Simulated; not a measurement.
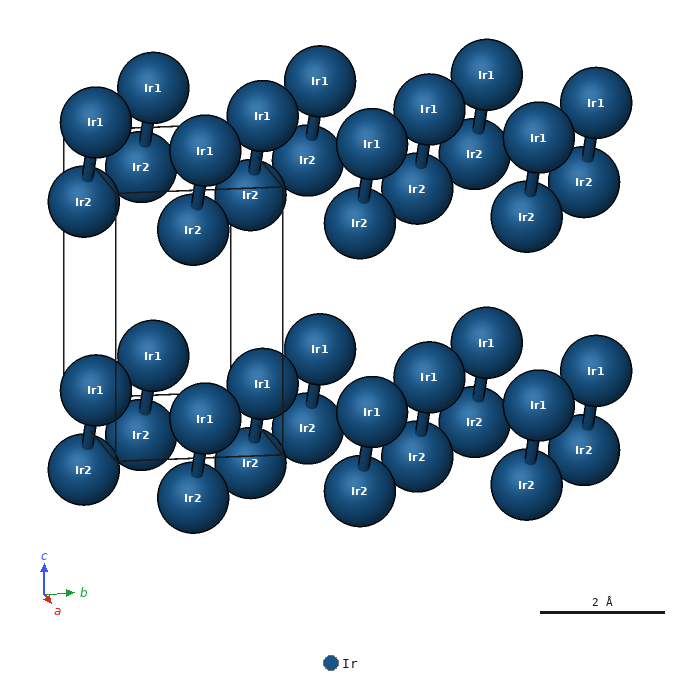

*The input geometry (ball-and-stick view of the cell 2 times as large as that of the calculation, set on its symmetry axes, repeated 1 × 3 × 1, seen slightly off an axis; atoms are numbered from 1 in the order of the input). An atom can appear more than once, as a periodic image.*

Near neighbours in the periodic cell (some may lie outside the picture): Ir has 1 Ir at 1.91 Å.

Single-point calculation, with input and output: Ir

Ir (2 atoms in the cell), set up with DFT, PBEsol, all-electron PAW with datasets made for the crystal, scalar-relativistic.

The structure was built on a prototype by a generator; it need not be a known phase. It belongs to a series of runs on one base structure; here: shortest bond scaled by 0.7, crystal datasets.

### Input
```yaml
crystal:
  lattice:
    - [2.7448628762, 0.0, 0.0]
    - [-1.3724314381, 2.3771209807, 0.0]
    - [0.0, 0.0, 4.4466778595]
  atoms:
    - { symbol: Ir, position: [0.2333333333, 0.6166666667, 0.175] }
    - { symbol: Ir, position: [0.7666666667, 0.3833333333, 0.825] }
kpoints:
  mp_grid: { grid: [13, 13, 7] }
scf:
  occupations: { method: fermi_dirac, width: 0.05 }
hamiltonian:
  xc: pbesol
  pseudopotentials: { kind: all_electron, datasets: crystal }
output:
  forces: true
  stress: true
  eigenvalues: true
  efg: { contact_densities: true }
```

Machine: 1 thread of AMD EPYC (Zen 5), 32 GiB of memory available, shared host.

Launch command:
```bash
dft run input.yaml --threads 1 --pin off --max-ram 2048MiB --backend cpu --events-out ev --progress --plain --runs-dir out
```

### What the program printed
```
hamiltonian.pseudopotentials.datasets: crystal makes datasets for this crystal and solves the spheres of its atoms anew in each pass: cutoff 560.0 eV, the density's 2240.0 eV; recipe e4f06a86da3d.33, for an error of 0.50 meV an atom under PBE, 1.0 meV for the cell; an energy difference from a run of another recipe may be off by several times the error for the cell, under r2SCAN by more, where some 0.1 meV an atom stays at smaller errors; Ir in spheres of 0.953 Å, 17 of its electrons in bands, 14 on its site; only band paths and densities of states list, in semicore columns, the levels of the semicore shells that are solved separately: 4f of Ir
Ir: output.efg is read without spin–orbit coupling, which moves field gradients at and beside such atoms by some per cent and up to a factor of two; PAW files take it under magnetization.noncollinear and magnetization.spin_orbit
Engine: dft, x86_64-unknown-linux-gnu
Pseudopotentials: kind: all_electron
Pseudopotential: Ir, paw, valence charge 31, recommended cutoff 560 eV (normal), crystal/all_electron/pbesol/scalar/gaussian/Ir, Koelling and Harmon's equation, gaussian nucleus
Functional definition: PBEsol
  exchange = pbesol_x
  correlation = pbesol_c
Error: memory limit exceeded: the `scf loop` phase needs 4.73 GiB against the run's memory maximum of 2.00 GiB; largest carriers: site augmentations 4.22 GiB, unmodelled-tail allowance 0.28 GiB, ion tables 0.10 GiB, wavefunctions 0.09 GiB, plane-wave basis 0.02 GiB; this run sums exchange and correlation above basis.xc_grid: 1 (its plan line states the level, which a resume's fixed deck keeps): xc box scratch, where this phase holds it, is freed by typing basis.xc_grid: 1 where that is served, the dense box, on which forces and the stress change with where the atoms sit on the grid; above 1 it holds sets of fields, each of the dense FFT grid's size, one where xc_sum_sets_ram_shed is told, and more where that grid is small for the threads, which a lower --threads can ease, or where more sets divide its points along the first axis more evenly among the threads; basis.xc_grid: 2 can take less where it holds more than four sets; beside a kernel that the sum folds it holds no such fields, which stand under nonlocal-correlation fold; on files that bring a core charge a lower level frees more under converged xc re-evaluation or converged xc re-evaluation excess, where this phase holds it, and far more under ion tables or, behind the SCF, source scf tables, which hold that charge on the exchange–correlation grid, the cube of the level in points for each point of the dense grid (where the key is left out runs that use forces, runs that use the stress, dielectric runs by a finite field, finite-displacement phonons, runs of phonons.displacement_patterns under a GGA or a meta-GGA, phonons by method: dfpt, dielectric runs by the response, runs on support functions, runs on PAW files under a meta-GGA or a hybrid on one, runs at kind: all_electron or under a hybrid on a GGA, runs under a text's formulas of a gradient, and runs on PAW files that evaluate rPW86 or Becke's exchange or LYP's correlation can take a finer level, which can go by the root key accuracy; a number is taken as typed; a frozen pass over a finer state takes that state's level too); a lower level also moves a phonon response's frequencies, a U that a linear-response series measures and a field's Born charges, by the response (dielectric, § Limitations, in the input reference) or by a finite field; with basis.ecutrho_ratio left out a phonons.method: dfpt run under a GGA can take a denser grid at level 1, and more memory; under checkpoint.post_process_only, output.atomic_orbital_hamiltonian's pass stands at its saved state's level: that level is lowered only in the run that saves the state, and a lower --threads takes less chiefly on a dense grid that is small for the threads; wavefunction blocks cannot be spilled: a run that solves its atoms' spheres anew in each pass reads every wavefunction block at once
with nothing else changed it takes a maximum of at least 4.74 GiB, with nothing to spare, and 5.21 GiB leaves up to a tenth: --max-ram 5.21GiB where that set the maximum, else more of the term that did, and with no share typed, where 5.21 GiB is over 0.88 of the host's memory or its container's limit, a share of 0.88 or more that holds the maximum too (--max-ram-frac F), where one does; The budget is ten elevenths of this run's memory maximum, which was set by `override`, `--max-ram`. Only more of that lifts it, as far as the next of its terms, where there is one: `probe`, the memory found free on the host or within its container's limit (plus what this process already holds); `hard-limit-fraction`, `--max-ram-frac`'s share of the host's memory or its container's limit, at most the whole. Or run on fewer --threads (every phase holds memory for each worker), or reduce the deck (k-points, bands, cutoff, basis.xc_grid; a resume cannot: its deck is fixed); --dry-run prints the memory plan (there is none under scf.eigensolver.kind: dense, nor of a phonons: deck that is refused for the q-mesh of its integrals; under relax.cell it leaves out what runs after the relaxation; the manual's page Python interface lists what else it leaves out, under The engine at run.memory_plan())
```

### Outcome

| quantity | value |
| --- | --- |
| outcome | refused by the program |
| space group (tolerance 0.01 Å) | C2/m (12) |

### What went wrong

The program refused the input: “memory limit exceeded: the `scf loop` phase needs 4.73 GiB against the run's memory maximum of 2.00 GiB; largest carriers: site augmentations 4.22 GiB, unmodelled-tail allowance 0.28 GiB, ion tables 0.10 GiB, wavefunctions 0.09 GiB, plane-wave basis 0.02 GiB …”

Run time: the run behind this (2 atoms in its input) lasted 0.37 s of wall time on one thread of AMD EPYC 9R45 (Zen 5). The machine was shared with other jobs. The program was a development build.
